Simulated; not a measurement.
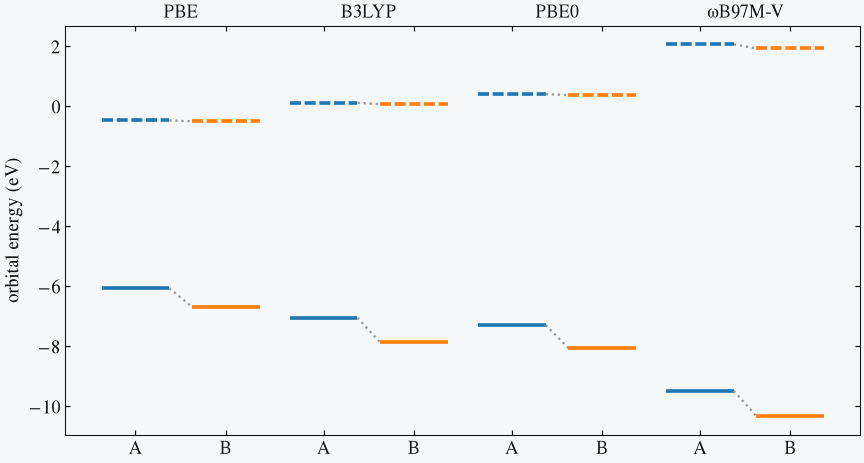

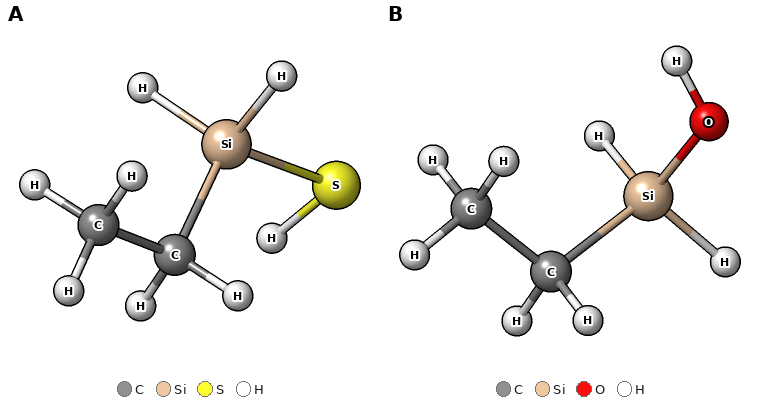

One change: A, C₂H₈SSi (SMILES CC[SiH2]S), becomes B, C₂H₈OSi (SMILES CC[SiH2]O). SH on Si is replaced by OH. HOMO (solid) and LUMO (dashed) computed in def2-TZVPP at PBE0-D4/def2-TZVP geometries, both minima by their frequencies, gas phase. Empty levels above zero depend strongly on the basis.

**What does the change do to HOMO and LUMO?**

PBE: the HOMO falls by 0.61 eV, the LUMO falls by 0.03 eV, and the separation goes from 5.60 to 6.18 eV. B3LYP: the HOMO falls by 0.81 eV, the LUMO falls by 0.05 eV, and the separation goes from 7.17 to 7.93 eV. PBE0: the HOMO falls by 0.77 eV, the LUMO falls by 0.03 eV, and the separation goes from 7.69 to 8.43 eV. ωB97M-V: the HOMO falls by 0.84 eV, the LUMO falls by 0.14 eV, and the separation goes from 11.55 to 12.26 eV.

**Do the functionals agree on the effect?**

They agree on the direction for both levels; the HOMO shift lies between −0.84 and −0.61 eV and the LUMO shift between −0.14 and −0.03 eV, while the separations themselves differ by up to 6.1 eV between functionals.

Caveats: one conformer of each flexible molecule.
